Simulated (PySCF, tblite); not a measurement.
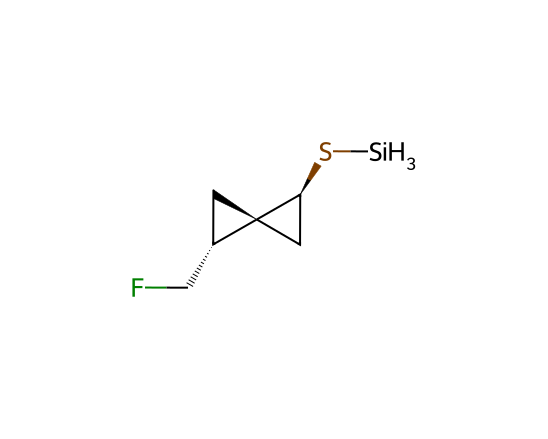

Skeletal drawing of a molecule.

Question: Write the SMILES.

Answer: FC[C@@H]1C[C@@]12C[C@@H]2S[SiH3]

Question: Give the formula, hydrogens included.

Answer: C6H11FSSi.

Question: An optimisation with GFN2-xTB gave a structure of which point group?

Answer: C1.

More results for the same structure follow; atom numbers are the same in all pictures, views and colours differ. The geometry was computed by an optimisation with GFN2-xTB. A GFN2-xTB frequency run at this geometry shows a minimum.

## Shape

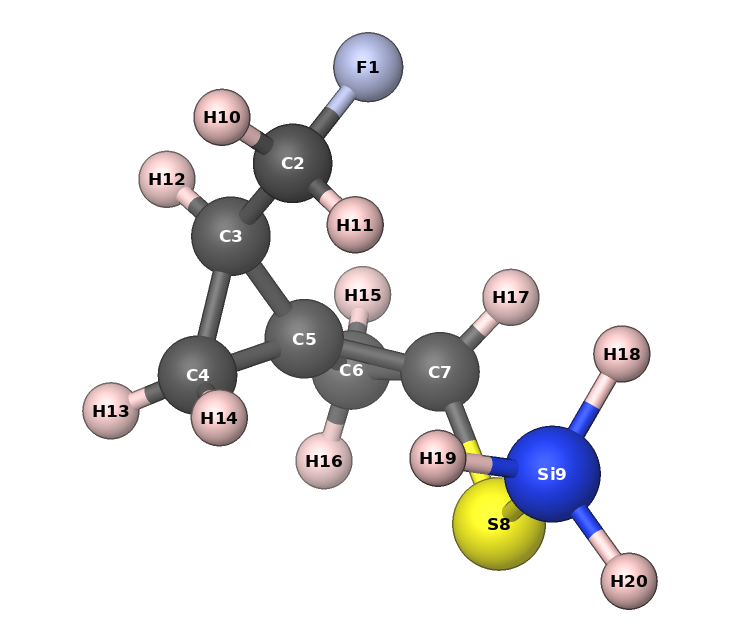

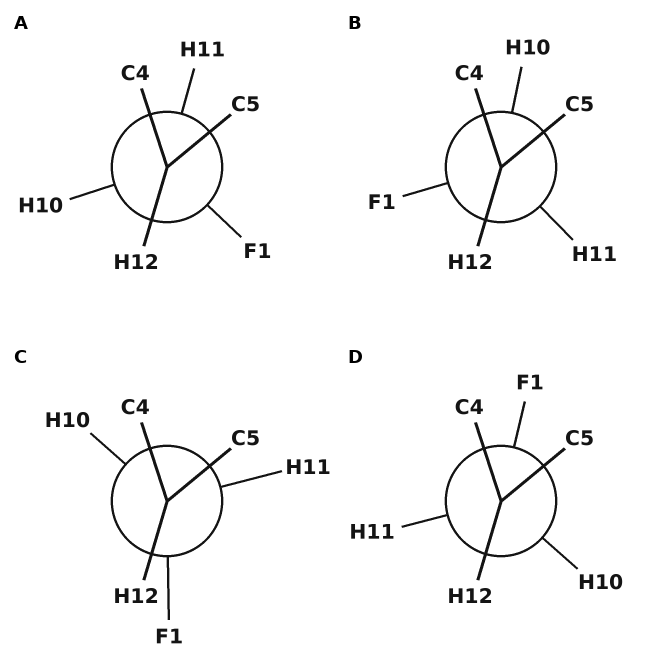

Atoms fade into the background with distance from the viewer. Bonds that would overlap in a projection are set slightly apart. A GFN2-xTB frequency run at this geometry shows a minimum.

Question: Which Newman projection shows the view along C3–C2, with C3 in front?

Answer: A. The torsion angle C4–C3–C2–F1 is 151°, antiperiplanar (anti).

## Bond orders

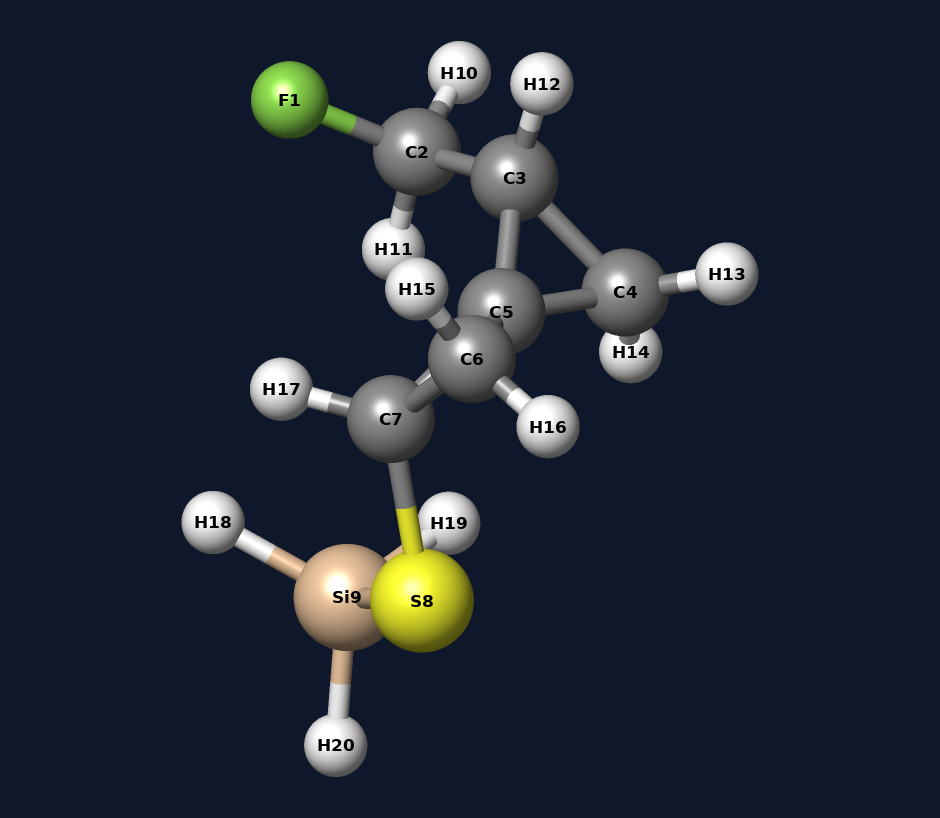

Every bond is drawn as one stick. A GFN2-xTB frequency run at this geometry shows a minimum. Level of theory: PBE0/pcSseg-1 (PySCF 2.14.0).

List the Mayer bond orders of F1–C2, C2–C3, C3–C4, C3–C5, C4–C5, C5–C6, C5–C7, C6–C7, C7–S8, S8–Si9 (bonds between heavy atoms, one of each equivalent set).

```
  bond  Mayer order  length (Å)
 F1–C2         0.88       1.378
 C2–C3         1.03       1.506
 C3–C4         0.94       1.515
 C3–C5         0.89       1.485
 C4–C5         0.92       1.478
 C5–C6         0.94       1.479
 C5–C7         0.86       1.476
 C6–C7         0.96       1.511
 C7–S8         1.02       1.806
S8–Si9         0.96       2.141
```

## Ring current

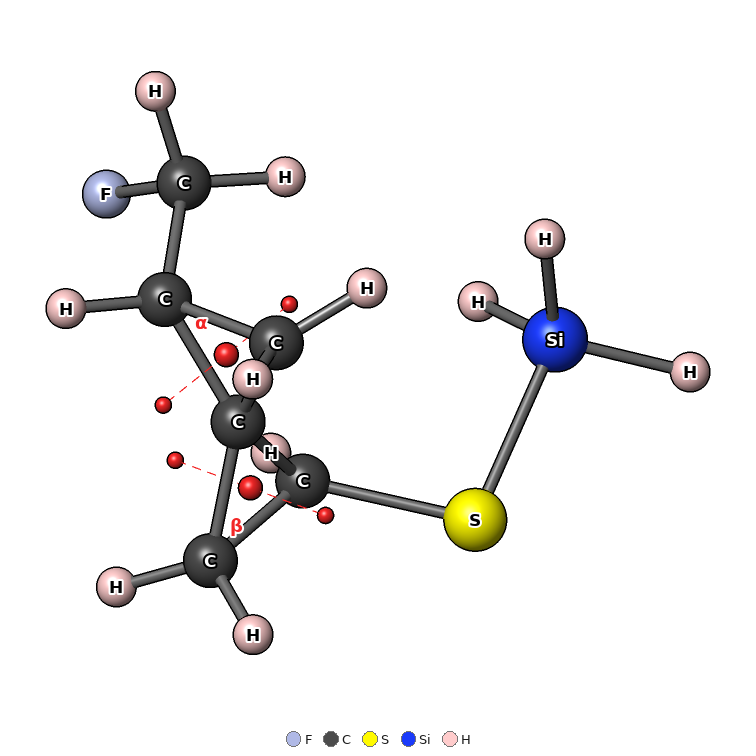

The small points mark where nucleus-independent chemical shifts (NICS) were computed: at the centre of each lettered ring and 1 Å above and below it. A GFN2-xTB frequency run at this geometry shows a minimum. Level of theory: GIAO PBE0/pcSseg-1 NMR shielding, non-relativistic, gas phase (PySCF 2.14.0).

Give NICS(0), NICS(1) and the out-of-plane component NICS(1)zz for each ring (means of the two sides).

```csv
ring,members,NICS(0),NICS(1),NICS(1)zz
α,C3,−39.7,−6.9,−19.5
β,C3,−39.8,−6.7,−18.1
```

Values in ppm.

## NMR shielding

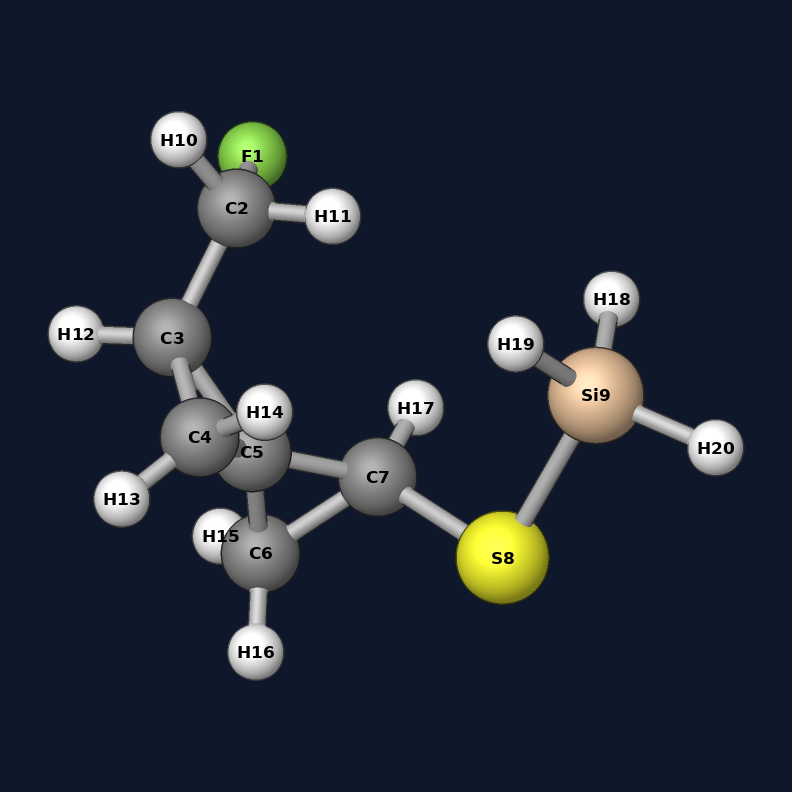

A GFN2-xTB frequency run at this geometry shows a minimum. Properties computed with GIAO PBE0/pcSseg-1 NMR shielding, non-relativistic, gas phase (PySCF 2.14.0). Principal shieldings σ11 ≤ σ22 ≤ σ33, span Ω = σ33 − σ11, skew κ = 3(σiso − σ22)/Ω.

Give the shielding tensors of the S atoms.

```json
{"atom": "S8", "σ11": "500.2", "σ22": "564.1", "σ33": "915.1", "σiso": "659.8", "Ω": "414.9", "κ": "0.69"}
```

Shieldings and span in ppm.

The geometry is semi-empirical. Around Si such bond lengths and angles can be off by a tenth of an ångström or more and by several degrees, and values that hang on the shape move with them.

Wall time with 20 atoms in the input: PBE0/pcSseg-1 NMR shielding in PySCF, 83 s, on one thread of Arm Neoverse N1. Time covers all that its run computed. The hosts were shared with other jobs, which can slow a run.
